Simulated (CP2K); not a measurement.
# Core excitations of hexafluorobenzene at the C K edge

Hexafluorobenzene (C₆F₆) as a free molecule: its C 1s excitations, computed by linear-response time-dependent DFT in CP2K (PBE with 45 % exact exchange, aug-cc-pVDZ basis) at a relaxed geometry; the core level is corrected by the GW2X method. Each line is drawn as a Gaussian of 0.4 eV full width. The dashed line marks the ionisation threshold.

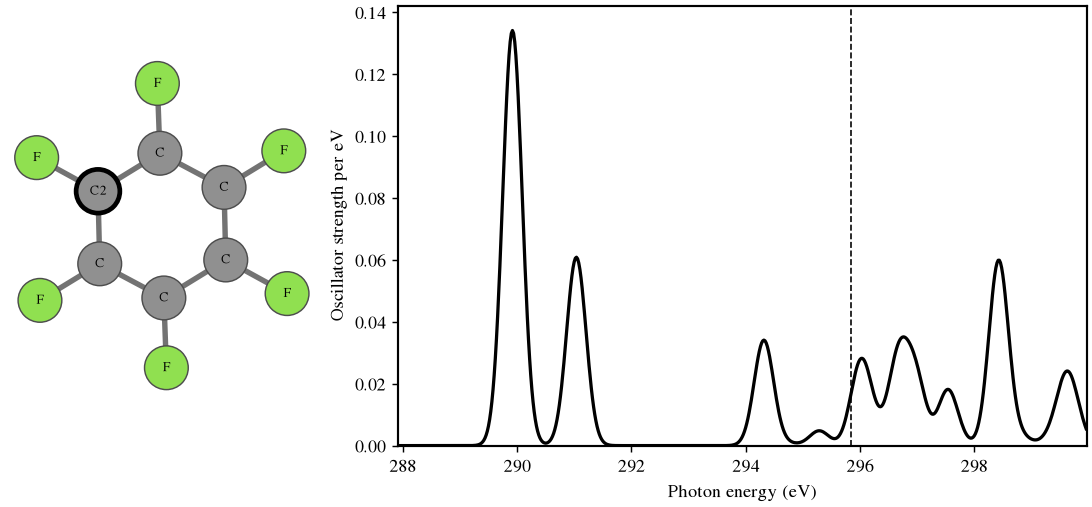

The first maximum lies at 289.9 eV, 5.9 eV below the threshold at 295.8 eV. C2 stands for six atoms with the same bonds; the curves are for one atom. C 1s lines computed in this way lie anywhere from about right to 2.5 eV too high, depending on the molecule; vibrations are left out. Past the threshold the finite basis replaces the continuum by separate lines, which shouldn't be read one by one.

The run (CP2K, core-level spectrum, PBEh(45%), all-electron, C6F6, 12 atoms, basis aug-cc-pVDZ) took 35 s on 4 threads of Arm Neoverse V1, shared host.
